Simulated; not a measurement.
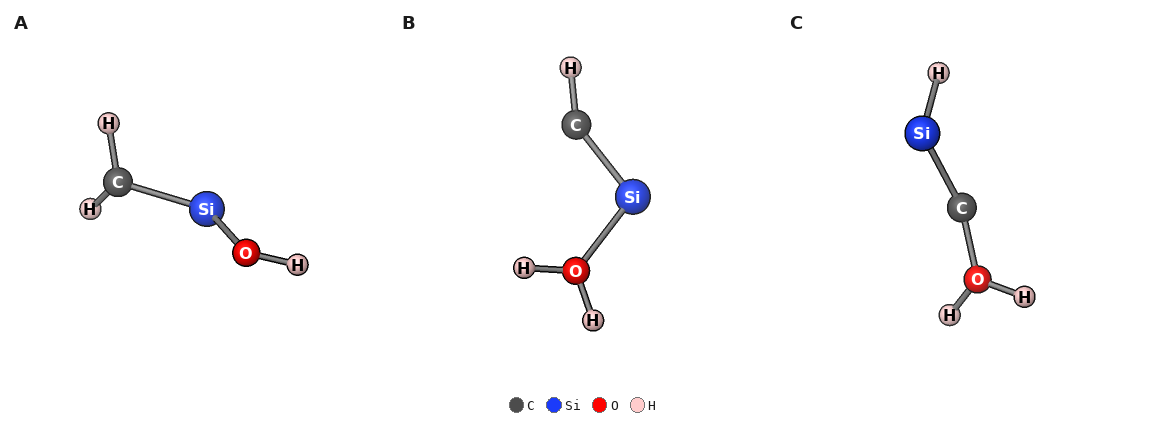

3 stationary structures of one formula. State: charge +1, singlet. Geometries: PBE-D4/def2-SVP. Electronic energies: PBE-D4/def2-SVP, without zero-point energy. No frequency run is at hand to confirm each as a minimum.

Which is lowest in energy, and by how much?

Answer. A is lowest (Cs); B lies 210.4 kJ/mol above it, C lies 287.8 kJ/mol above it (Cs).

Run times: 3 timed runs behind this (inputs of 6 atoms) needed 11 to 13 s of wall time each, on 2 threads of Arm Neoverse V1. The hosts were shared with other jobs. The program was a development build.
